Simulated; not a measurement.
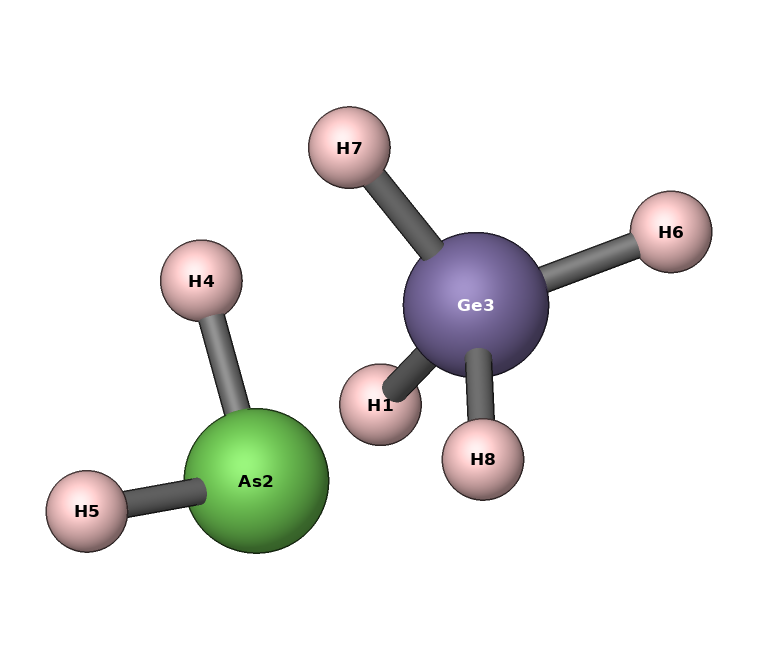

The questions are on Mulliken charges. Charge 0, doublet. Geometry: start. Method: UKS PBE0-D4/def2-SVP.

Q: Which atom carries the highest charge (most positive or least negative)?

A: Ge3 (0.19 e).

Q: And the lowest?

A: H1 (−0.06 e).

Give the Mulliken charges atom by atom.

| atom | value (e) |
| --- | --- |
| H1 | −0.06 |
| As2 | 0.02 |
| Ge3 | 0.19 |
| H4 | −0.01 |
| H5 | −0.01 |
| H6 | −0.04 |
| H7 | −0.04 |
| H8 | −0.04 |

Mulliken values depend strongly on the basis set and can even reverse the polarity of a bond.

The PBE0-D4/def2-SVP run behind this (8 atoms in its input) needed 26 s (wall time) on 8 threads of Arm Neoverse V2. The host was shared, so the time is rough. The program was a development build.
